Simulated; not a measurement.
# Geometry relaxation, with input and output: RaI₄ (part 1 of 2)

RaI₄ (slab, 5 atoms in the cell), computed with DFT r2SCAN, scalar-relativistic, plane waves, PAW, no spin polarisation.

It belongs to a series of runs on one base structure; here: (0 0 1) slab, atoms relaxed. Figures and captions count atoms from 1; the log counts them from 0 in places.

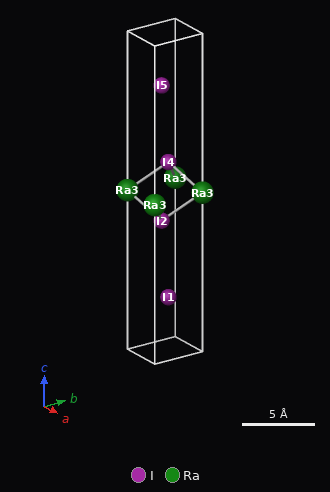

**Figure 1.** The input geometry (ball-and-stick view of the cell of the calculation, with the vacuum cut short, seen slightly off an axis; atoms are numbered from 1 in the order of the input).

### Input
```yaml
crystal:
  lattice:
    - [5.3473718914, 0.0, 0.0]
    - [-2.6736859457, 4.6309599015, 0.0]
    - [0.0, 0.0, 30.9088239371]
  atoms:
    - { symbol: I, position: [0.3333333333, 0.6666666667, 0.2426491547] }
    - { symbol: I, position: [0.6666666667, 0.3333333333, 0.4424679714] }
    - { symbol: Ra, position: [0.0, 0.0, 0.5] }
    - { symbol: I, position: [0.3333333333, 0.6666666667, 0.5575320286] }
    - { symbol: I, position: [0.6666666667, 0.3333333333, 0.7573508453] }
basis:
  ecutwfc: 600
  ecutrho_ratio: 5
kpoints:
  mp_grid: { grid: [6, 6, 1] }
hamiltonian:
  xc: r2scan
scf:
  occupations: { method: gaussian, width: 0.05 }
output:
  forces: true
  eigenvalues: true
  write_density: true
  write_potential: true
  elf: true
  volumetric_format: npy
relax:
  adjacent_minimum: "off"
  f_tol: 0.02
  max_steps: 60
efield:
  axis: 3
  dipole_correction: true
  ramp_width: 0.04
```

Run on 2 threads of Intel Xeon @ 2.50GHz (Skylake/Cascade Lake), 128 GiB of memory available, shared host.

Run as:
```bash
dft run input.yaml --threads 2 --pin off --max-ram 5632MiB --backend cpu --events-out ev --progress --plain --runs-dir out
```

### The program's output
```
Engine: dft, x86_64-unknown-linux-gnu
Pseudopotentials: kind: paw
Pseudopotential: I, paw, valence charge 17, recommended cutoff 500 eV (meta_gga), I.paw
Pseudopotential: Ra, paw, valence charge 20, recommended cutoff 540 eV (normal), Ra.paw
Functional definition: r2SCAN
  parameter k0 = 0.174
  parameter k1 = 0.065
  parameter a1 = 4.9479
  exchange = r2scan_x(k0 = k0, k1 = k1, a1 = a1)
  correlation = r2scan_c
Crystal: 5 atoms, lattice volume = 765.410 Å³
Basis set: ecut = 600 eV, 25635 PW (Γ), exchange–correlation on 192×192×1152 points (64 copies of the dense FFT grid, shifted against one another)
Bands: 53, of which v1, the nominal top of the filled ones, is band 44 counted from 1 (43 counted from 0)
Symmetry: 6 space group operations
k-points: 7 of 36 (time reversal used)
Non-local potential: I, projectors of the file, l = 0: 2, l = 1: 2, l = 2: 2, l = 3: 2
Non-local potential: Ra, projectors of the file, l = 0: 3, l = 1: 3, l = 2: 3, l = 3: 3
PAW form: soft (Blöchl's): semilocal exchange-correlation on the pseudo side does not see the compensation charge
PAW frozen core: I, regenerated for the run's functional (the file was generated under x = pbe(κ = 0.804, μ = 0.2195149727645171), c = pbe(β = 0.06672455060314922))
PAW frozen core: Ra, regenerated for the run's functional (the file was generated under x = pbe(κ = 0.804, μ = 0.2195149727645171), c = pbe(β = 0.06672455060314922))
PAW one-centre angular grid: I, 590 points (default); XC on 160 Gauss nodes
PAW one-centre angular grid: Ra, 590 points (default); XC on its mesh's 661 points in the sphere
Initial wavefunctions: pseudopotential atomic-orbital guess
Functional: x = r2scan, c = r2scan; τ floored in thin density (d = 2e-4 eV/Å³)
iter 1 solved again at ethr=1.30e-3 eV; its pass at ethr=3.10e-3 eV (dr2=1.14e0 eV) is discarded
SCF iter   1: F=—  HF=-45482.424405 eV  |F-HF|=—  |Δ(HF+E_count)|=         —  Δρ=8.27e-3  dr2=1.10e0  dr2_τ=7.16e-3  ethr=1.30e-3  p=0.000 e·Å  D=1.02e-13 V/Å  ΔV_dip=-0.00 eV  dr2_dipole=2.55e-10  V_vac-E_F(+/−)=7.28/7.28 eV  ⟨swp⟩=2.9  Hψ=2759  notcnv=0  defer=1
efield: sawtooth ramp at fractional position 0.9800 (placed from the atoms, in the widest stretch of the axis that holds none; the zero of the levels goes with the place), width 0.0400; the density the first Hamiltonian is built on has a dipole p = 0.000 e·Å; the dipole correction subtracts the counter field D = 1.02e-13 V/Å, which shifts the + side's vacuum level by -0.00 eV against the − side's; the planar-averaged density in the ramp window peaks in size at 1.0e-7 e/Å³
preconditioner: auto → LDOS  [metal: Δε(μ)=0.013 eV  Ē_g=10.251 eV  σ=0.050 eV  W_gap=0.15  n_scr=96 (ndim 8)  ℏωp=8.1 eV  f_vac=0.616  D(μ)=27.97/eV (n_scr^D=216)  β→1.0]
SCF iter   2: F=—  HF=-45483.734546 eV  |F-HF|=—  |Δ(HF+E_count)|=    1.31e0  Δρ=1.89e-2  dr2=4.46e1  dr2_τ=4.40e-2  ethr=1.25e-3  p=-0.000 e·Å  D=-2.18e-7 V/Å  ΔV_dip=0.00 eV  dr2_dipole=9.09e-9  V_vac-E_F(+/−)=6.79/6.79 eV  ⟨swp⟩=5.7  Hψ=897  notcnv=0  defer=6  recentre
SCF iter   3: F=—  HF=-45482.485509 eV  |F-HF|=—  |Δ(HF+E_count)|=    1.25e0  Δρ=5.07e-3  dr2=6.35e-1  dr2_τ=2.44e-3  ethr=1.25e-3  p=-0.000 e·Å  D=-2.70e-6 V/Å  ΔV_dip=0.00 eV  dr2_dipole=2.04e-5  V_vac-E_F(+/−)=7.47/7.47 eV  ⟨swp⟩=5.0  Hψ=766  notcnv=0  defer=21
SCF iter   4: F=—  HF=-45482.544387 eV  |F-HF|=—  |Δ(HF+E_count)|=   5.89e-2  Δρ=4.35e-3  dr2=5.27e-1  dr2_τ=1.22e-3  ethr=7.22e-4  p=-0.000 e·Å  D=-2.22e-6 V/Å  ΔV_dip=0.00 eV  dr2_dipole=1.92e-5  V_vac-E_F(+/−)=7.48/7.48 eV  ⟨swp⟩=5.1  Hψ=630  notcnv=0  defer=15
SCF iter   5: F=—  HF=-45482.592306 eV  |F-HF|=—  |Δ(HF+E_count)|=   4.79e-2  Δρ=2.22e-3  dr2=4.25e-1  dr2_τ=4.28e-4  ethr=5.98e-4  p=-0.000 e·Å  D=-4.26e-7 V/Å  ΔV_dip=0.00 eV  dr2_dipole=3.82e-6  V_vac-E_F(+/−)=7.52/7.52 eV  ⟨swp⟩=2.9  Hψ=419  notcnv=0  defer=15
SCF iter   6: F=—  HF=-45482.457614 eV  |F-HF|=—  |Δ(HF+E_count)|=   1.35e-1  Δρ=1.39e-3  dr2=1.95e-1  dr2_τ=1.47e-4  ethr=4.83e-4  p=0.000 e·Å  D=2.61e-6 V/Å  ΔV_dip=-0.00 eV  dr2_dipole=3.67e-5  V_vac-E_F(+/−)=7.39/7.39 eV  ⟨swp⟩=3.1  Hψ=512  notcnv=0  defer=15
SCF iter   7: F=—  HF=-45482.400291 eV  |F-HF|=—  |Δ(HF+E_count)|=   5.73e-2  Δρ=1.61e-3  dr2=1.16e-1  dr2_τ=1.01e-4  ethr=2.22e-4  p=-0.000 e·Å  D=-2.95e-7 V/Å  ΔV_dip=0.00 eV  dr2_dipole=1.86e-5  V_vac-E_F(+/−)=7.36/7.36 eV  ⟨swp⟩=3.0  Hψ=460  notcnv=0  defer=15
SCF iter   8: F=—  HF=-45482.361853 eV  |F-HF|=—  |Δ(HF+E_count)|=   3.84e-2  Δρ=7.15e-4  dr2=4.94e-2  dr2_τ=6.02e-5  ethr=1.32e-4  p=-0.000 e·Å  D=-2.88e-6 V/Å  ΔV_dip=0.00 eV  dr2_dipole=8.03e-9  V_vac-E_F(+/−)=7.33/7.33 eV  ⟨swp⟩=3.1  Hψ=463  notcnv=0  defer=15
SCF iter   9: F=—  HF=-45482.347113 eV  |F-HF|=—  |Δ(HF+E_count)|=   1.47e-2  Δρ=4.84e-4  dr2=2.89e-2  dr2_τ=2.43e-5  ethr=5.61e-5  p=-0.000 e·Å  D=-1.47e-6 V/Å  ΔV_dip=0.00 eV  dr2_dipole=2.20e-5  V_vac-E_F(+/−)=7.35/7.35 eV  ⟨swp⟩=2.0  Hψ=399  notcnv=0  defer=16
SCF iter  10: F=—  HF=-45482.334045 eV  |F-HF|=—  |Δ(HF+E_count)|=   1.31e-2  Δρ=7.17e-4  dr2=1.20e-2  dr2_τ=1.47e-5  ethr=3.29e-5  p=-0.000 e·Å  D=-4.34e-6 V/Å  ΔV_dip=0.00 eV  dr2_dipole=5.09e-6  V_vac-E_F(+/−)=7.34/7.34 eV  ⟨swp⟩=3.9  Hψ=530  notcnv=0  defer=17
SCF iter  11: F=—  HF=-45482.620419 eV  |F-HF|=—  |Δ(HF+E_count)|=   2.86e-1  Δρ=1.47e-2  dr2=3.77e1  dr2_τ=2.34e-2  ethr=1.36e-5  p=0.000 e·Å  D=1.80e-5 V/Å  ΔV_dip=-0.00 eV  dr2_dipole=1.66e-4  V_vac-E_F(+/−)=7.26/7.26 eV  ⟨swp⟩=3.7  Hψ=564  notcnv=0  defer=14  recentre
SCF iter  12: F=—  HF=-45482.421447 eV  |F-HF|=—  |Δ(HF+E_count)|=   1.99e-1  Δρ=8.83e-3  dr2=1.28e1  dr2_τ=8.11e-3  ethr=1.36e-5  p=0.000 e·Å  D=5.38e-5 V/Å  ΔV_dip=-0.00 eV  dr2_dipole=1.38e-3  V_vac-E_F(+/−)=7.33/7.33 eV  ⟨swp⟩=1.7  Hψ=405  notcnv=0  defer=14
SCF iter  13: F=—  HF=-45482.383060 eV  |F-HF|=—  |Δ(HF+E_count)|=   3.84e-2  Δρ=6.99e-3  dr2=7.90e0  dr2_τ=4.98e-3  ethr=1.36e-5  p=0.000 e·Å  D=1.15e-5 V/Å  ΔV_dip=-0.00 eV  dr2_dipole=9.60e-4  V_vac-E_F(+/−)=7.33/7.33 eV  ⟨swp⟩=1.3  Hψ=358  notcnv=0  defer=14
SCF iter  14: F=—  HF=-45482.359233 eV  |F-HF|=—  |Δ(HF+E_count)|=   2.38e-2  Δρ=5.20e-3  dr2=4.31e0  dr2_τ=2.74e-3  ethr=1.36e-5  p=0.000 e·Å  D=2.40e-5 V/Å  ΔV_dip=-0.00 eV  dr2_dipole=1.20e-3  V_vac-E_F(+/−)=7.33/7.33 eV  ⟨swp⟩=1.4  Hψ=359  notcnv=0  defer=14
SCF iter  15: F=—  HF=-45482.342874 eV  |F-HF|=—  |Δ(HF+E_count)|=   1.64e-2  Δρ=4.30e-4  dr2=2.17e-2  dr2_τ=1.41e-5  ethr=1.36e-5  p=0.000 e·Å  D=1.94e-6 V/Å  ΔV_dip=-0.00 eV  dr2_dipole=6.80e-5  V_vac-E_F(+/−)=7.34/7.34 eV  ⟨swp⟩=3.6  Hψ=504  notcnv=0  defer=14
SCF iter  16: F=—  HF=-45482.338273 eV  |F-HF|=—  |Δ(HF+E_count)|=   4.60e-3  Δρ=3.46e-4  dr2=1.57e-2  dr2_τ=9.55e-6  ethr=1.36e-5  p=-0.000 e·Å  D=-4.30e-7 V/Å  ΔV_dip=0.00 eV  dr2_dipole=1.66e-5  V_vac-E_F(+/−)=7.35/7.35 eV  ⟨swp⟩=1.6  Hψ=432  notcnv=0  defer=16
SCF iter  17: F=—  HF=-45482.337019 eV  |F-HF|=—  |Δ(HF+E_count)|=   1.25e-3  Δρ=2.05e-3  dr2=6.68e-1  dr2_τ=4.20e-4  ethr=1.36e-5  p=0.000 e·Å  D=1.23e-5 V/Å  ΔV_dip=-0.00 eV  dr2_dipole=9.96e-5  V_vac-E_F(+/−)=7.37/7.37 eV  ⟨swp⟩=2.7  Hψ=479  notcnv=0  defer=16  recentre
SCF iter  18: F=—  HF=-45482.332272 eV  |F-HF|=—  |Δ(HF+E_count)|=   4.75e-3  Δρ=2.18e-4  dr2=6.62e-3  dr2_τ=4.10e-6  ethr=1.36e-5  p=0.000 e·Å  D=2.60e-7 V/Å  ΔV_dip=-0.00 eV  dr2_dipole=3.02e-6  V_vac-E_F(+/−)=7.37/7.37 eV  ⟨swp⟩=1.0  Hψ=427  notcnv=0  defer=16
SCF iter  19: F=—  HF=-45482.331527 eV  |F-HF|=—  |Δ(HF+E_count)|=   7.45e-4  Δρ=2.16e-4  dr2=5.01e-3  dr2_τ=4.06e-6  ethr=7.53e-6  p=-0.000 e·Å  D=-1.33e-5 V/Å  ΔV_dip=0.00 eV  dr2_dipole=1.95e-4  V_vac-E_F(+/−)=7.38/7.38 eV  ⟨swp⟩=1.0  Hψ=355  notcnv=0  defer=16
SCF iter  20: F=—  HF=-45482.331059 eV  |F-HF|=—  |Δ(HF+E_count)|=   4.69e-4  Δρ=7.58e-5  dr2=1.57e-4  dr2_τ=3.74e-7  ethr=5.69e-6  p=0.000 e·Å  D=5.20e-6 V/Å  ΔV_dip=-0.00 eV  dr2_dipole=2.33e-5  V_vac-E_F(+/−)=7.38/7.38 eV  ⟨swp⟩=1.0  Hψ=355  notcnv=0  defer=16
SCF iter  21: F=—  HF=-45482.331130 eV  |F-HF|=—  |Δ(HF+E_count)|=   7.11e-5  Δρ=1.03e-4  dr2=1.80e-3  dr2_τ=1.15e-6  ethr=1.78e-7  p=-0.000 e·Å  D=-1.53e-6 V/Å  ΔV_dip=0.00 eV  dr2_dipole=6.73e-7  V_vac-E_F(+/−)=7.39/7.39 eV  ⟨swp⟩=2.0  Hψ=463  notcnv=0  defer=16
SCF iter  22: F=—  HF=-45482.331146 eV  |F-HF|=—  |Δ(HF+E_count)|=   1.62e-5  Δρ=1.13e-4  dr2=2.15e-3  dr2_τ=1.18e-6  ethr=1.78e-7  p=-0.000 e·Å  D=-6.44e-7 V/Å  ΔV_dip=0.00 eV  dr2_dipole=9.98e-7  V_vac-E_F(+/−)=7.39/7.39 eV  ⟨swp⟩=1.0  Hψ=355  notcnv=0  defer=16
SCF iter  23: F=—  HF=-45482.331096 eV  |F-HF|=—  |Δ(HF+E_count)|=   4.95e-5  Δρ=4.31e-5  dr2=2.81e-4  dr2_τ=1.48e-7  ethr=1.78e-7  p=0.000 e·Å  D=1.23e-6 V/Å  ΔV_dip=-0.00 eV  dr2_dipole=5.05e-6  V_vac-E_F(+/−)=7.39/7.39 eV  ⟨swp⟩=1.0  Hψ=355  notcnv=0  defer=16
SCF iter  24: F=—  HF=-45482.331096 eV  |F-HF|=—  |Δ(HF+E_count)|=   1.99e-7  Δρ=3.84e-5  dr2=2.14e-4  dr2_τ=1.41e-7  ethr=1.78e-7  p=-0.000 e·Å  D=-2.02e-7 V/Å  ΔV_dip=0.00 eV  dr2_dipole=2.24e-8  V_vac-E_F(+/−)=7.39/7.39 eV  ⟨swp⟩=1.0  Hψ=358  notcnv=0  defer=16
SCF iter  25: F=—  HF=-45482.331090 eV  |F-HF|=—  |Δ(HF+E_count)|=   6.69e-6  Δρ=1.95e-5  dr2=5.25e-5  dr2_τ=7.48e-9  ethr=1.78e-7  p=-0.000 e·Å  D=-3.59e-8 V/Å  ΔV_dip=0.00 eV  dr2_dipole=1.71e-8  V_vac-E_F(+/−)=7.39/7.39 eV  ⟨swp⟩=1.0  Hψ=355  notcnv=0  defer=16
SCF iter  26: F=—  HF=-45482.331088 eV  |F-HF|=—  |Δ(HF+E_count)|=   1.48e-6  Δρ=9.89e-6  dr2=1.34e-5  dr2_τ=3.60e-9  ethr=5.96e-8  p=-0.000 e·Å  D=-2.05e-8 V/Å  ΔV_dip=0.00 eV  dr2_dipole=2.73e-10  V_vac-E_F(+/−)=7.39/7.39 eV  ⟨swp⟩=1.0  Hψ=355  notcnv=0  defer=16
SCF iter  27: F=-45482.331087 eV  HF=-45482.331088 eV  |F-HF|=1.68e-7  |Δ(HF+E_count)|=   4.79e-7  Δρ=1.35e-6  dr2=1.79e-7  dr2_τ=5.36e-10  ethr=1.14e-8  p=-0.000 e·Å  D=-8.64e-8 V/Å  ΔV_dip=0.00 eV  dr2_dipole=6.57e-9  V_vac-E_F(+/−)=7.39/7.39 eV  ⟨swp⟩=23.6  Hψ=2971  notcnv=0
SCF 1 converged in 27 iterations: F = -45482.331087 eV  dr2 = 1.79e-7
  greatest PAW one-centre occupation: 0.999 electrons in one spin orbital (limit 2), on the I atom at site 0 (counted from 0), in its partial waves of l = 2
relax step   1: F+E_penalty+E_count = -45482.33108741 eV  Δ(F+E_penalty+E_count) = +0.000e0 eV  max|allowed force component| = 6.478e-3 eV/Å  Δτ_max = 0.0000 Å  (27 SCF iters, dr2 threshold 1.00e-5 eV, accepted)
Initial density: handed on by an earlier stage of this run
Initial wavefunctions: those handed on with the density
iter 1 solved again at ethr=2.04e-10 eV; its pass at ethr=3.10e-3 eV (dr2=1.80e-7 eV) is discarded
SCF iter   1: F=—  HF=-45482.331088 eV  |F-HF|=—  |Δ(HF+E_count)|=         —  Δρ=1.35e-6  dr2=1.79e-7  dr2_τ=5.45e-10  ethr=2.04e-10  p=-0.000 e·Å  D=-8.64e-8 V/Å  ΔV_dip=0.00 eV  dr2_dipole=6.56e-9  V_vac-E_F(+/−)=7.39/7.39 eV  ⟨swp⟩=1.0  Hψ=910  notcnv=0
efield: sawtooth ramp at fractional position 0.9800 (handed on by an earlier solve), width 0.0400; the density the first Hamiltonian is built on has a dipole p = -0.000 e·Å; the dipole correction subtracts the counter field D = -8.64e-8 V/Å, which shifts the + side's vacuum level by +0.00 eV against the − side's; the planar-averaged density in the ramp window peaks in size at 1.1e-7 e/Å³
preconditioner: auto → LDOS  [metal: Δε(μ)=0.049 eV  Ē_g=10.513 eV  σ=0.050 eV  W_gap=0.44  n_scr=96 (ndim 8)  ℏωp=8.1 eV  f_vac=0.629  D(μ)=45.87/eV (n_scr^D=458)  β→1.0]
SCF iter   2: F=—  HF=-45482.331088 eV  |F-HF|=—  |Δ(HF+E_count)|=   4.27e-9  Δρ=3.11e-6  dr2=1.92e-7  dr2_τ=3.76e-10  ethr=2.04e-10  p=0.000 e·Å  D=3.07e-7 V/Å  ΔV_dip=-0.00 eV  dr2_dipole=1.01e-7  V_vac-E_F(+/−)=7.39/7.39 eV  ⟨swp⟩=1.0  Hψ=354  notcnv=0
SCF iter   3: F=—  HF=-45482.331088 eV  |F-HF|=—  |Δ(HF+E_count)|=   1.11e-9  Δρ=3.15e-6  dr2=1.87e-7  dr2_τ=2.99e-10  ethr=2.04e-10  p=-0.000 e·Å  D=-3.46e-7 V/Å  ΔV_dip=0.00 eV  dr2_dipole=9.00e-8  V_vac-E_F(+/−)=7.39/7.39 eV  ⟨swp⟩=1.0  Hψ=354  notcnv=0
SCF iter   4: F=-45482.331088 eV  HF=-45482.331088 eV  |F-HF|=6.07e-8  |Δ(HF+E_count)|=   4.63e-9  Δρ=1.15e-6  dr2=3.98e-8  dr2_τ=3.16e-11  ethr=1.14e-10  p=-0.000 e·Å  D=-1.34e-7 V/Å  ΔV_dip=0.00 eV  dr2_dipole=2.80e-8  V_vac-E_F(+/−)=7.39/7.39 eV  ⟨swp⟩=7.6  Hψ=2309  notcnv=0
SCF 2 converged in 4 iterations: F = -45482.331088 eV  dr2 = 3.98e-8
  greatest PAW one-centre occupation: 0.999 electrons in one spin orbital (limit 2), on the I atom at site 4 (counted from 0), in its partial waves of l = 2
relax step   2: F+E_penalty+E_count = -45482.33108752 eV  Δ(F+E_penalty+E_count) = -1.081e-7 eV  max|allowed force component| = 6.483e-3 eV/Å  Δτ_max = 0.0000 Å  (4 SCF iters, accepted)
iter 1 solved again at ethr=4.70e-11 eV; its pass at ethr=3.10e-3 eV (dr2=4.14e-8 eV) is discarded
SCF iter   1: F=—  HF=-45482.331088 eV  |F-HF|=—  |Δ(HF+E_count)|=         —  Δρ=1.15e-6  dr2=3.98e-8  dr2_τ=3.16e-11  ethr=4.70e-11  p=-0.000 e·Å  D=-1.34e-7 V/Å  ΔV_dip=0.00 eV  dr2_dipole=2.81e-8  V_vac-E_F(+/−)=7.39/7.39 eV  ⟨swp⟩=1.0  Hψ=1024  notcnv=0
efield: sawtooth ramp at fractional position 0.9800 (kept from the solve that this one continues, or follows in the run), width 0.0400; the density the first Hamiltonian is built on has a dipole p = -0.000 e·Å; the dipole correction subtracts the counter field D = -1.34e-7 V/Å, which shifts the + side's vacuum level by +0.00 eV against the − side's; the planar-averaged density in the ramp window peaks in size at 1.1e-7 e/Å³
preconditioner: auto → LDOS  [metal: Δε(μ)=0.049 eV  Ē_g=10.513 eV  σ=0.050 eV  W_gap=0.44  n_scr=96 (ndim 8)  ℏωp=8.1 eV  f_vac=0.629  D(μ)=45.86/eV (n_scr^D=458)  β→1.0]
SCF iter   2: F=—  HF=-45482.331088 eV  |F-HF|=—  |Δ(HF+E_count)|=   1.62e-8  Δρ=5.18e-6  dr2=5.36e-7  dr2_τ=7.55e-10  ethr=4.52e-11  p=0.000 e·Å  D=5.00e-7 V/Å  ΔV_dip=-0.00 eV  dr2_dipole=2.89e-7  V_vac-E_F(+/−)=7.39/7.39 eV  ⟨swp⟩=8.1  Hψ=2111  notcnv=0  recentre
SCF iter   3: F=-45482.331088 eV  HF=-45482.331088 eV  |F-HF|=1.76e-9  |Δ(HF+E_count)|=   1.62e-8  Δρ=4.36e-7  dr2=2.56e-9  dr2_τ=4.99e-12  ethr=4.52e-11  p=-0.000 e·Å  D=-7.22e-8 V/Å  ΔV_dip=0.00 eV  dr2_dipole=4.98e-10  V_vac-E_F(+/−)=7.39/7.39 eV  ⟨swp⟩=6.0  Hψ=1983  notcnv=0
SCF 3 converged in 3 iterations: F = -45482.331088 eV  dr2 = 2.56e-9
```

Run time: the r2SCAN relaxation behind this (5 atoms in its input) took 3.3 min (wall time) on 2 threads of Intel Xeon Platinum 8259CL (Skylake/Cascade Lake). The machine was shared, and the program was a development build.
